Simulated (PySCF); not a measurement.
Excited-state calculation of C4H8Si

The run: excited-state calculation of C4H8Si, SMILES C1=CC[SiH2]C1. Method and program: TDDFT PBE0/def2-SVPD, vertical, gas phase, core orbitals frozen in the response (PySCF 2.14.0).

The geometry comes from this level: GFN2-xTB.

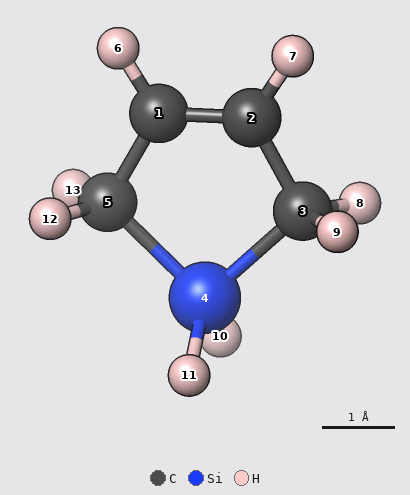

The structure (ball-and-stick view, seen at a tilt; atoms are numbered from 1 in the order of the input). Bond lengths as drawn: C–C 1.32 to 1.50 Å, C–H 1.08 to 1.09 Å, C–Si 1.91 Å and H–Si 1.47 Å.

**Input file**
```
{"job": {"kind": "uv", "xc": "PBE0", "basis": "def2-SVPD", "nstates": 6, "ntriplets": 2}, "charge": 0, "multiplicity": 1}
C     -0.802760    -1.126300     0.087029
C      0.504148    -1.272204     0.215808
C      1.384492    -0.060635     0.123046
Si     0.171538     1.381516    -0.179224
C     -1.362343     0.246118    -0.148137
H     -1.489779    -1.959313     0.143810
H      0.967978    -2.233856     0.386311
H      1.964925     0.046806     1.041195
H      2.112173    -0.190591    -0.680114
H      0.174894     2.370821     0.903052
H      0.373051     2.039154    -1.473738
H     -1.931441     0.260941    -1.079670
H     -2.071266     0.498030     0.642903
```

The first line tells a small driver script what to run in PySCF; the rest is the geometry in Å.

Hardware: 1 CPU thread, shared host.

Run as:
```bash
OMP_NUM_THREADS=1 python <driver script> task.json out
```

**The program's output**
```
coarse grid: 10928 points
cycle   1  E = -446.1017201859  dE =  4.561e-01  |g| = 3.877e-01  |ddm| = 5.839e+00
cycle   2  E = -446.0825299109  dE =  1.919e-02  |g| = 4.684e-01  |ddm| = 1.472e+00
cycle   3  E = -446.1437719323  dE = -6.124e-02  |g| = 3.140e-02  |ddm| = 8.970e-01
cycle   4  E = -446.1440409053  dE = -2.690e-04  |g| = 7.442e-03  |ddm| = 1.515e-01
cycle   5  E = -446.1440550788  dE = -1.417e-05  |g| = 1.978e-03  |ddm| = 2.659e-02
cycle   6  E = -446.1440563410  dE = -1.262e-06  |g| = 3.014e-04  |ddm| = 7.004e-03
final grid: 99736 points
cycle   7  E = -446.2038357998  dE = -2.197e-05  |g| = 6.275e-03  |ddm| = 1.015e-01
cycle   8  E = -446.2038296731  dE =  6.127e-06  |g| = 7.869e-03  |ddm| = 2.966e-02
cycle   9  E = -446.2038468324  dE = -1.716e-05  |g| = 2.731e-04  |ddm| = 1.653e-02
cycle  10  E = -446.2038468512  dE = -1.881e-08  |g| = 9.739e-05  |ddm| = 1.215e-03
cycle  11  E = -446.2038468529  dE = -1.716e-09  |g| = 5.612e-05  |ddm| = 3.008e-04
cycle  12  E = -446.2038468537  dE = -7.997e-10  |g| = 1.535e-05  |ddm| = 1.262e-04
```

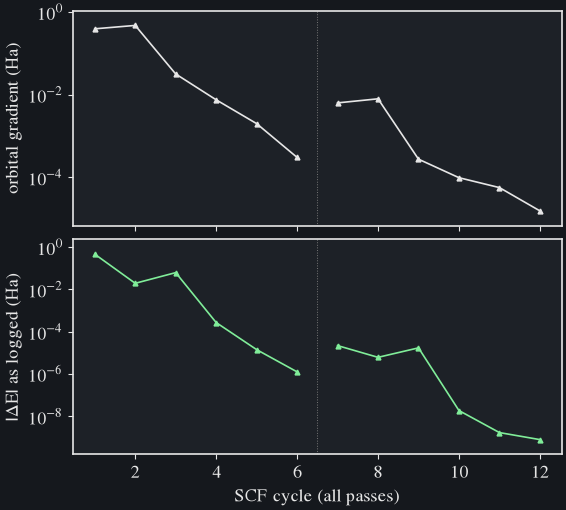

Convergence of the self-consistent field: orbital gradient and size of the energy change against the SCF cycle. The dotted line marks the change from a coarse to the final integration grid. The first 6 cycles use a coarse grid, the final grid takes over at cycle 7, and the field converges after 12 cycles in all.

```
converged SCF energy = -446.2038468537

Static polarisability (au): isotropic 70.470, principal 56.491 76.725 78.194

Singlet excitations
state   eV       nm        f      main configurations
  1   6.4467    192.3   0.00400   H->L 0.98
  2   6.6892    185.3   0.00000   H->L+2 0.99
  3   7.1369    173.7   0.15950   H->L+1 0.89
  4   7.4065    167.4   0.00061   H-1->L+1 0.97
  5   7.5001    165.3   0.00000   H->L+3 0.80, H->L+4 0.17
  6   7.5606    164.0   0.00393   H->L+4 0.77, H->L+3 0.17

Triplet excitations (Tamm-Dancoff, eV): 4.4325 6.3420
```

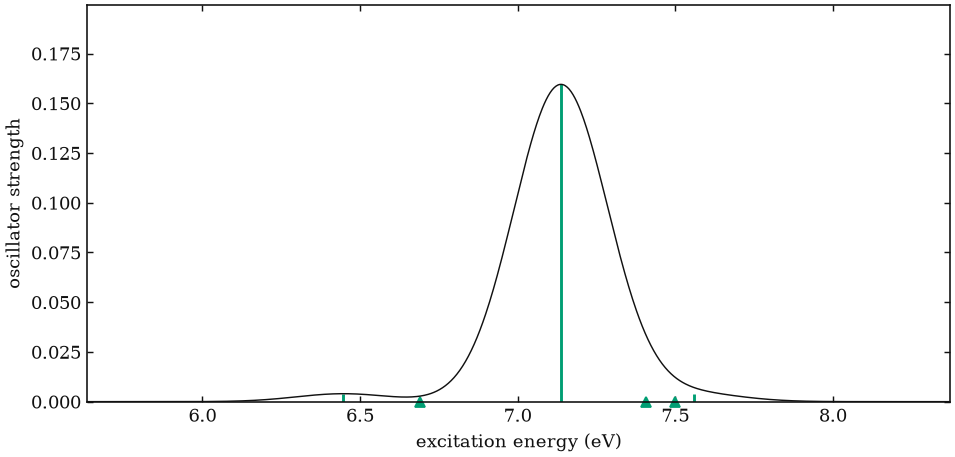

Computed excitations as sticks (degenerate states added up, dark ones marked on the axis), with a Gaussian envelope of 0.35 eV full width at half maximum, scaled to the tallest. Of the 6 states the lowest lies at 6.45 eV (f = 0.004); the strongest line is at 7.14 eV, or 174 nm (f = 0.160).

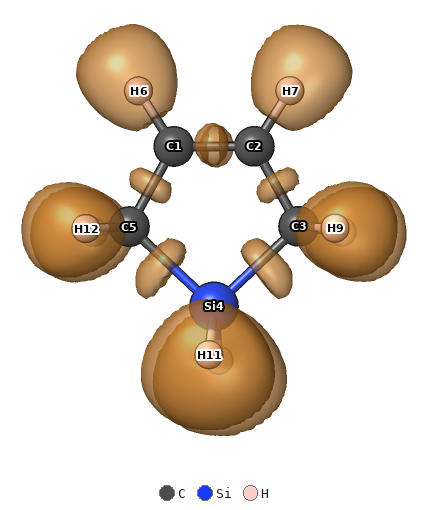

Isosurface of the ELF at 0.85 (orange), seen face on. Core shells and regions of very low density are left out. The ELF exceeds this value in three regions between bonded C–C atoms (shared pairs), two regions between bonded C–Si atoms (shared pairs) and eight regions around hydrogen nuclei. Along the contacts the grid gives the following. C–C (1.32 Å): the ELF peaks at about 0.95 between the atoms (a double or triple bond).

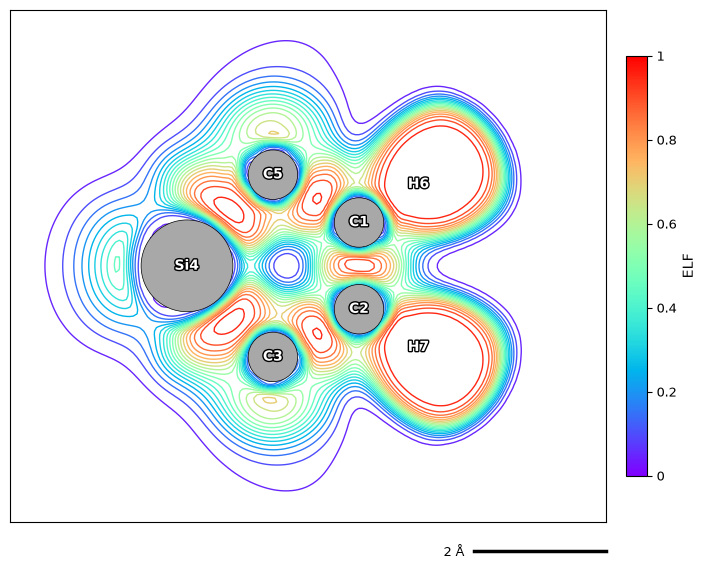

Electron localisation function on the plane of atoms C3, C2 and H7. Grey discs, where drawn, cover atomic cores. Atoms in the plane: C, Si and H. C–C (1.32 Å): the ELF peaks at about 0.95 between the atoms; a double or triple bond.

**Key numbers**

- outcome: converged
- total energy: −446.203847 hartree
- HOMO: −7.05 eV
- LUMO: 0.60 eV
- dipole moment: 0.20 D
- mean polarisability: 70.47 a.u.
- lowest singlet excitation: 6.45 eV
- wall time: 20 s
- peak memory: 0.72 GiB

Hardware used: one thread of Intel Xeon Platinum 8488C. The machine was shared with other jobs.
